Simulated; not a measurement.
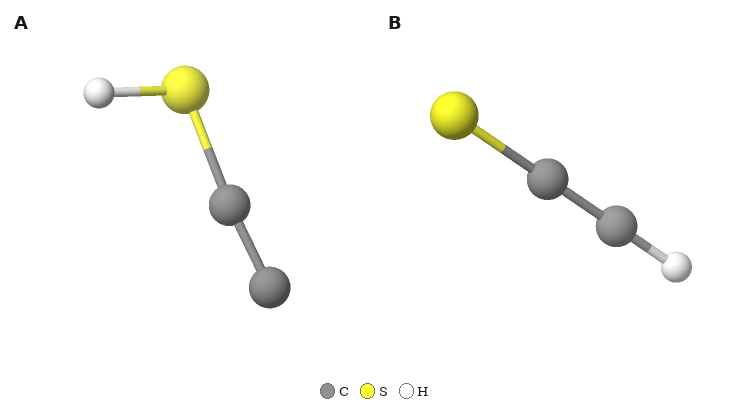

2 stationary structures of one formula. Charge −1, singlet. Geometries: PBE0-D4/def2-TZVPD. Electronic energies: RHF-CCSD(T) (frozen core)/def2-TZVPPD, without zero-point energy. No frequency run is at hand to confirm each as a minimum.

### Which structure is the most stable?

B is lowest (C∞v); A lies 40.2 kcal/mol above it.

Timing: of two timed runs behind this (CCSD(T)/def2-TZVPPD; inputs of 4 atoms), the shorter needed 5.5 s of wall time and the longer 8 s, on 2 threads of AMD EPYC 7R32. The hosts were shared with other jobs. The program was a development build.
